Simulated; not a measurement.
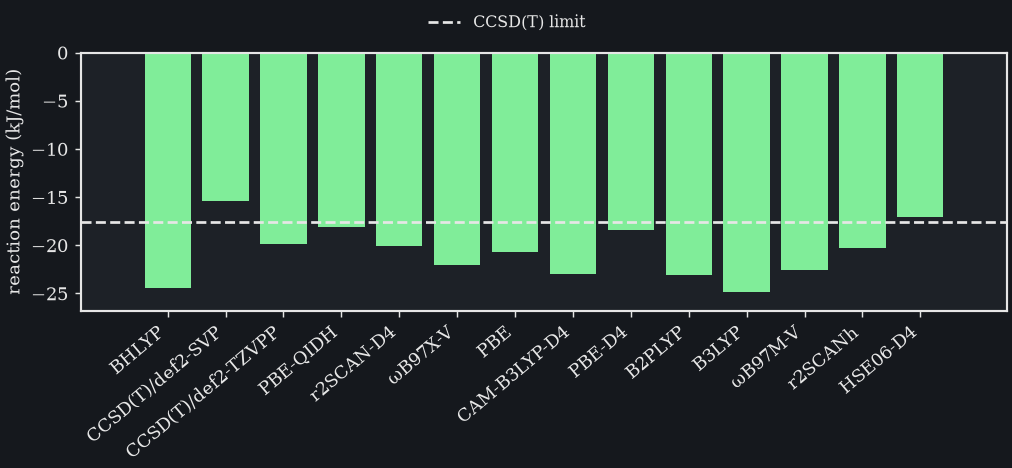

Electronic reaction energy of C₃H₉NSi (CC(C)[Si]N) [singlet] + H₂O (O) → C₃H₈OSi (CC(C)[Si]O) [singlet] + NH₃ (N) (SMILES in brackets) at several levels (functionals in def2-TZVPP unless a basis is named), isolated molecules at PBE0-D4 triple-zeta geometries, minima by their frequencies, no zero-point or thermal terms. The line is frozen-core CCSD(T) at the basis limit (MP2 extrapolated from triple and quadruple zeta, plus CCSD(T) less MP2 in a smaller set). PBE-QIDH and B2PLYP hold a correlation term that converges slowly with the basis, so part of the distance to the limit is basis error. No dispersion term is added to BHLYP, PBE-QIDH, PBE, B2PLYP, B3LYP and r2SCANh. The distance of CCSD(T)/def2-SVP and CCSD(T)/def2-TZVPP to the limit includes basis error.

What do zero-point energy and temperature add?

Answer. Zero-point change 0.3 kJ/mol; at 298.15 K and 1 bar the CCSD(T) limit plus thermal terms gives an enthalpy of reaction of −17.4 and a free energy of −19.0 kJ/mol (harmonic PBE0-D4 modes, ideal gas).

Give the values.

Answer.
| level | kJ/mol | less CCSD(T) limit |
| --- | --- | --- |
| BHLYP | −24.5 | −6.9 |
| CCSD(T)/def2-SVP | −15.4 | 2.2 |
| CCSD(T)/def2-TZVPP | −19.9 | −2.3 |
| PBE-QIDH | −18.1 | −0.5 |
| r2SCAN-D4 | −20.1 | −2.5 |
| ωB97X-V | −22.1 | −4.5 |
| PBE | −20.7 | −3.1 |
| CAM-B3LYP-D4 | −23.0 | −5.4 |
| PBE-D4 | −18.4 | −0.8 |
| B2PLYP | −23.1 | −5.5 |
| B3LYP | −24.8 | −7.3 |
| ωB97M-V | −22.5 | −4.9 |
| r2SCANh | −20.3 | −2.7 |
| HSE06-D4 | −17.1 | 0.5 |
| CCSD(T) limit | −17.6 | 0.0 |

Note: one conformer of each flexible molecule.
